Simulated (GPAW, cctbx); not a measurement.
## NaTlS: deformation density and structure factors from DFT

Question: by how much does bonding change the X-ray structure factors of NaTlS, how firmly does DFT give the change, and what does a routine refinement make of it?

The cell comes from substitution in a known structure type and wasn't matched to any measured phase. All numbers below are calculated.

**1. Relax the structure**

The density hangs on the geometry, so cell and atoms are relaxed first, with the symmetry held. The cutoff is set higher than for the density because stress converges slowly with plane waves.

Settings: GPAW 26.7.0, PBE, 570 eV, 3×3×2 k-points (along the axes of the calculation cell), Fermi–Dirac width 0.05 eV, BFGS to 0.03 eV/Å.

```text
cell
1.0
     5.767000000    0.000000000    0.000000000
    -2.883500000    4.994368504    0.000000000
     0.000000000    0.000000000    7.875000000
Tl S Na
2 2 2
Direct
0.333333333 0.666666667 0.750000000
0.666666667 0.333333333 0.250000000
0.666666667 0.333333333 0.750000000
0.333333333 0.666666667 0.250000000
0.000000000 0.000000000 0.500000000
0.000000000 0.000000000 0.000000000
```

```console
$ OMP_NUM_THREADS=1 mpirun -n 4 gpaw python run.py > gpaw.log
```

```text
BFGS:    0      -17.339358        1.295641
BFGS:    1      -17.392604        1.277522
BFGS:    2      -17.794690        1.108994
BFGS:    3      -18.135385        0.896345
...
BFGS:    9      -18.660702        0.105884
BFGS:   10      -18.666615        0.052643
BFGS:   11      -18.667411        0.012074
cell  5.1192 5.1192 7.0254  90.00 90.00 120.00
volume 159.446 A^3, largest force 0.000 eV/A, largest stress 0.07 GPa
```

The cell moved far, while the k-mesh and basis were chosen for the start, so the final shape may be somewhat biased.

After 11 steps the volume has changed by -29.7 % and the energy by -1.328 eV; the largest stress left is 0.07 GPa. It took 98 s on 4 cores of Arm Neoverse V1 (shared host), peak memory 1.1 GiB.

Relaxed structure: P6_3/mmc (no. 194), a = 5.1192 Å, b = 5.1192 Å, c = 7.0254 Å, α = 90.00°, β = 90.00°, γ = 120.00°.

```
atom  mult.    x    y    z
 Tl1      2  1/3  2/3  3/4
  S1      2  2/3  1/3  3/4
 Na1      2    0    0  1/2
```

**2. The all-electron density**

X-rays see the whole electron density, so the PAW density is rebuilt with its core regions. Subtracting spherical free atoms from the same code cancels the cores and leaves the deformation density Δρ, the part due to bonding.

Settings: PBE, 450 eV, 4×4×3 k-points (along the axes of the calculation cell), Fermi–Dirac width 0.05 eV; primitive cell of 6 atoms.

```console
$ OMP_NUM_THREADS=1 mpirun -n 4 gpaw python run.py > gpaw.log
```

```text
|iter:   1|       0s |  -19.844985 | -0.51 |       |
|iter:   2|       1s |  -19.528575 | -2.24 | -1.21 |
|iter:   3|       2s |  -18.632898 | -1.61 | -1.26 |
...
|iter:   7|       6s |  -18.624991c| -5.97 | -3.49 |
|iter:   8|       6s |  -18.624992c| -7.10 | -4.28c|
|iter:   9|       7s |  -18.624992c| -7.90c| -4.77c|
```

```text
grid (54, 54, 70)  electrons 216.000  moved by bonding 0.968 e
deformation density beyond 0.5 A of the nuclei: max 0.042, min -0.038 e/A^3
atom        x       y       z   Voronoi charge  moment
Tl1    0.3333  0.6667  0.7500      0.142       0.00
Tl2    0.6667  0.3333  0.2500      0.142       0.00
S 3    0.6667  0.3333  0.7500     -0.431       0.00
S 4    0.3333  0.6667  0.2500     -0.431       0.00
Na5    0.0000  0.0000  0.5000      0.289       0.00
Na6    0.0000  0.0000  0.0000      0.289       0.00
mean inner potential of superposed free atoms 13.492 V
total magnetic moment 0.000 muB
```

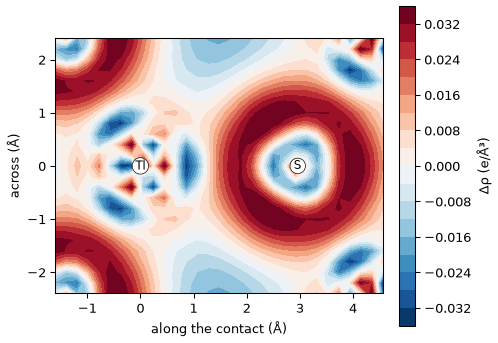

Deformation density in a plane through the shortest contact of the Tl atom at the origin; red gains electrons, blue loses them.

S gains most (-0.43 e) and Na loses most (+0.29 e), as electronegativity suggests. Such charges fall far short of formal ones, since overlapping free atoms already put density on their neighbours. Along the shortest contact from the Tl atom at the map's origin, Tl–S at 2.96 Å, Δρ is +0.02 e/Å³ at the midpoint and highest, +0.03, 1.89 Å from Tl (points within 0.5 Å of a nucleus left out): little piles up between the atoms. Point values carry grid noise of about 0.01 e/Å³. The run needed 9 iterations, 13 s.

**3. From the density to structure factors**

The Fourier components of Δρ, added to those of the free atoms, give the static X-ray structure factors; the Mott–Bethe relation turns them into the Fourier components V of the potential that fast electrons feel.

```text
static structure factors of the conventional cell: F in electrons, V (Mott-Bethe) in volts
   h  k  l      d  |F| table  |F| free   |F| DFT   change   |V| free  |V| DFT  change %
   1  0  0  4.4334    70.494    70.448    70.873    0.425     2.572    2.332     -9.3
   1  0  1  3.7493   105.871   105.816   105.391   -0.425     2.735    2.906      6.3
   0  0  2  3.5127   154.448   154.429   154.971    0.542     6.233    6.041     -3.1
   1  0  2  2.7532    99.145    99.091    99.109    0.018     4.338    4.334     -0.1
   1  1  0  2.5596   177.708   177.633   177.589   -0.044     7.226    7.234      0.1
   2  0  0  2.2167    61.267    61.333    61.365    0.032     1.931    1.926     -0.2
   2  0  1  2.1139    96.410    96.318    96.403    0.085     2.090    2.079     -0.5
   1  0  3  2.0707    95.914    95.822    95.977    0.155     2.066    2.047     -0.9
   1  1  2  2.0687   135.644   135.698   135.517   -0.181     4.466    4.488      0.5
   2  0  2  1.8746    87.850    87.754    87.773    0.020     3.157    3.155     -0.1
   0  0  4  1.7564   157.021   156.906   156.860   -0.046     5.240    5.244      0.1
   2  1  0  1.6757    56.338    56.391    56.286   -0.105     1.502    1.511      0.6
   1  0  4  1.6329    55.872    55.922    55.862   -0.060     1.462    1.467      0.3
   2  1  1  1.6299    89.250    89.169    89.260    0.092     1.788    1.781     -0.4
```

The largest X-ray change is +0.54 e on 002, 0.4 % of |F|. For electrons V goes as (Z − F)/g², so a change of F counts against Z − F, which is small at low angle and wherever the atoms' terms cancel: |V| of 100 moves by -9.3 % (2.57 to 2.33 V) against +0.6 % in |F|. The tabulated Hartree–Fock atoms differ from the free DFT atoms by up to 0.11 e, so the choice of reference atom matters too.

**4. Convergence**

Cutoff and k-mesh: one is changed at a time, to find what the result needs.

| run | ΔF 002 (e) | ΔF 100 (e) | ΔF 101 (e) | q(S) (e) | moved (e) | time |
| --- | --- | --- | --- | --- | --- | --- |
| 450 eV 4×4×3 | +0.542 | +0.425 | -0.425 | -0.431 | 0.968 | 13 s |
| 250 eV 4×4×3 | +0.528 | +0.421 | -0.435 | -0.431 | 1.072 | 8 s |
| 350 eV 4×4×3 | +0.537 | +0.424 | -0.428 | -0.431 | 0.975 | 9.7 s |
| 750 eV 4×4×3 | +0.542 | +0.426 | -0.425 | -0.431 | 0.984 | 22 s |
| 450 eV 2×2×1 | +0.423 | +0.359 | -0.365 | -0.376 | 0.864 | 7.2 s |
| 450 eV 3×3×2 | +0.577 | +0.404 | -0.425 | -0.428 | 0.971 | 10 s |

Within 0.01 e of the base on all three: 350 eV 4×4×3 and 750 eV 4×4×3. The largest error, 0.119 e, comes with 450 eV 2×2×1. The moved charge is off by up to 11 % among these runs. Times are from shared hosts.

**5. What a spherical-atom refinement makes of it**

Routine crystallography fits spherical atoms. To see the bias, intensities are simulated from tabulated atoms plus the DFT change ΔF, so that bonding alone can misfit (6950 reflections of the full sphere, merged to the counts below, to 0.45 Å, 1.5 % proportional noise plus counting noise, assumed isotropic U as listed, Δρ smeared by the mean U) and refined with cctbx over different ranges.

| range | data | R1 | GooF | U Tl1 (true 0.0056) | U S1 (true 0.0101) | U Na1 (true 0.0112) | largest shift (Å) | Δρ max, min (e/Å³) |
| --- | --- | --- | --- | --- | --- | --- | --- | --- |
| all data | 386 | 0.0025 | 0.97 | 0.0056 | 0.0101 | 0.0112 | 0.0000 | 0.21, -0.21 |
| low resolution, d > 0.84 | 71 | 0.0023 | 1.01 | 0.0056 | 0.0101 | 0.0110 | 0.0000 | 0.10, -0.11 |
| high order, d < 0.75 | 291 | 0.0027 | 0.96 | 0.0056 | 0.0101 | 0.0112 | 0.0000 | 0.20, -0.22 |
| occupancies free, d > 0.7 | 116 | 0.0024 | 1.01 | 0.0056 | 0.0103 | 0.0111 | 0.0000 | 0.14, -0.12 |

With all data GooF is 0.97, so at this noise the bonding hardly shows; the top residual peak, near noise level, lies 1.08 Å from S and 2.44 Å from Tl. No U is off by more than 3 s.u. at low resolution. Symmetry fixes every coordinate, so the shifts are zero by construction. With Tl1 held at 1 and the scale free, the other occupancies refine to S1 1.006(0.004) and Na1 0.998(0.005), within three s.u. of full.

**6. Answer**

Bonding moves 0.97 e in the primitive cell of NaTlS and changes the structure factors of the conventional cell in the table above by at most 0.54 e (002, 0.4 %), and among reflections above 2 % of the strongest by up to 0.6 % (100). The shortest bond, Tl–S, has Δρ = +0.02 e/Å³ at its midpoint. Within 0.01 e of the base on all three: 350 eV 4×4×3 and 750 eV 4×4×3. The largest error, 0.119 e, comes with 450 eV 2×2×1. The moved charge is off by up to 11 % among these runs. With all data GooF is 0.97, so at this noise the bonding hardly shows. Limits: static density, frozen cores, no spin–orbit coupling.

[Outputs are excerpts: Python notices, other lines and further rows are left out; steps that failed or that the build refused (PBEsol, TPSS) are not shown.]

[Logs are printed without paths, hosts, clocks, repeated set-up lines and the standing remarks that a program may print on its own settings, such as how far it seeks lower states.]
